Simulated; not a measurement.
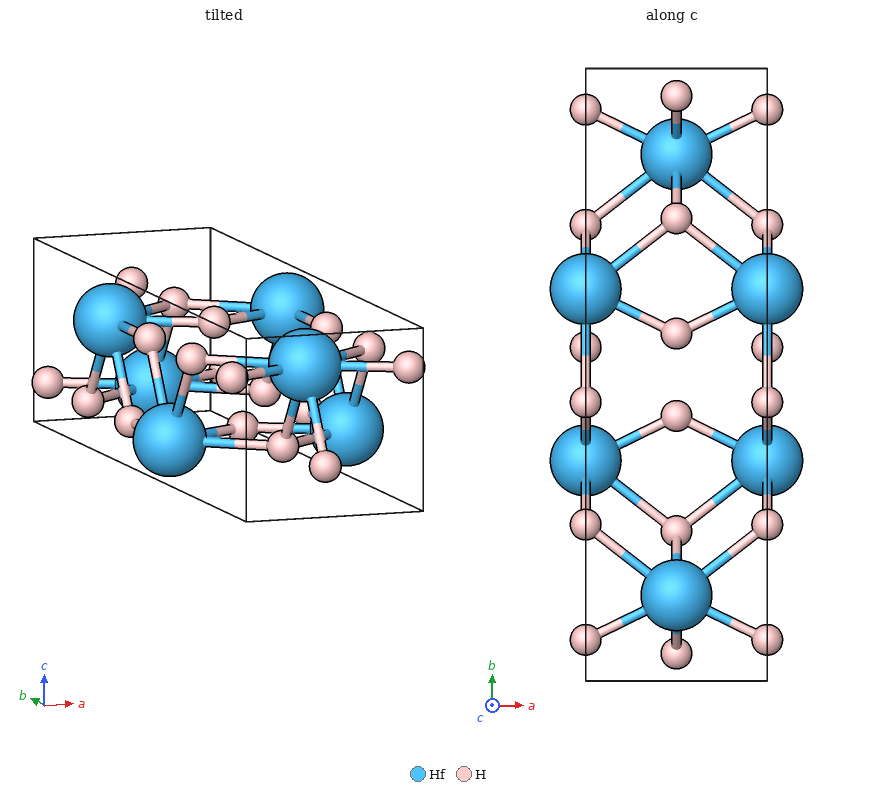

Ball-and-stick drawing of the structure, looking slightly off an axis and along the c axis. One conventional unit cell is framed, with atoms on its boundary repeated. Cell: a = 3.40 Å, b = 11.45 Å, c = 3.36 Å, α = 90.00°, β = 90.00°, γ = 90.00°.

Origin of the cell: a random cell made by a generator, so it need not be a real form of the compound. Earlier steps of the study may have refined or changed the cell and positions. A calculation with the program used it as input.

Question: What is this?

Answer: Formula: HfH₃. It is base-centred orthorhombic, space group Cmcm (No. 63). There are 16 atoms in the cell: 4 Hf, 12 H. Around each Hf lie nine H at about 1.9 to 2.2 Å. H takes three kinds of site: 4c with three Hf in a distorted trigonal planar arrangement at about 2.0 to 2.1 Å; 4c with four Hf in a tetrahedral arrangement at about 2.1 to 2.2 Å; 4c with two Hf in a bent arrangement at about 1.9 Å. Not all metal-metal contacts are counted. The bonds build a three-dimensional framework.

The calculation used an electronic-structure code, DFT PBE, scalar-relativistic, plane waves, PAW, with a cutoff energy of 420 eV, k-points about 0.16 Å⁻¹ apart, Gaussian smearing of 0.1 eV, no spin polarisation.

Question: Classify it as metallic or gapped, with the value.

Answer: A metal: bands cross the Fermi level.

Question: Predict the Bader charges.

Answer: Hf +1.83 e; H -0.75 to -0.54 e.

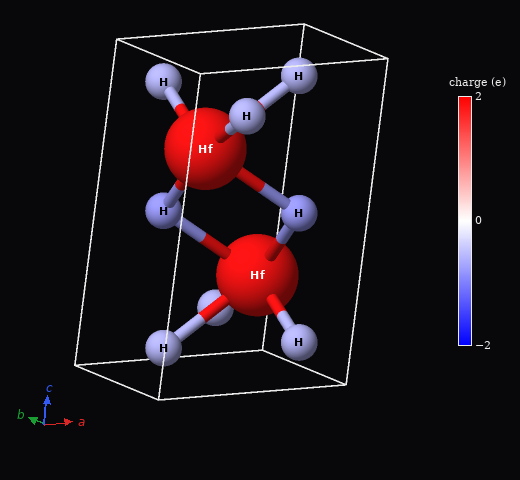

The atoms coloured by those charges. The run's cell of 8 atoms is drawn in a reduced setting, so axes and origin can differ from the first picture.

Question: Are forces and stress small enough to call this relaxed?

Answer: Yes. All forces vanish to within 0.01 eV/Å. The pressure is 0.0 GPa, close to zero.

The PBE single point behind this (8 atoms in its input) took 6.9 min of wall time on one thread of AMD EPYC (Zen 3), with a peak memory of 1.2 GiB. The command was `dft run input.yaml --threads 1 --pin off --max-ram 2560MiB --backend cpu --events-out ev --progress --plain --runs-dir out`. The host was shared, and the program was a development build.
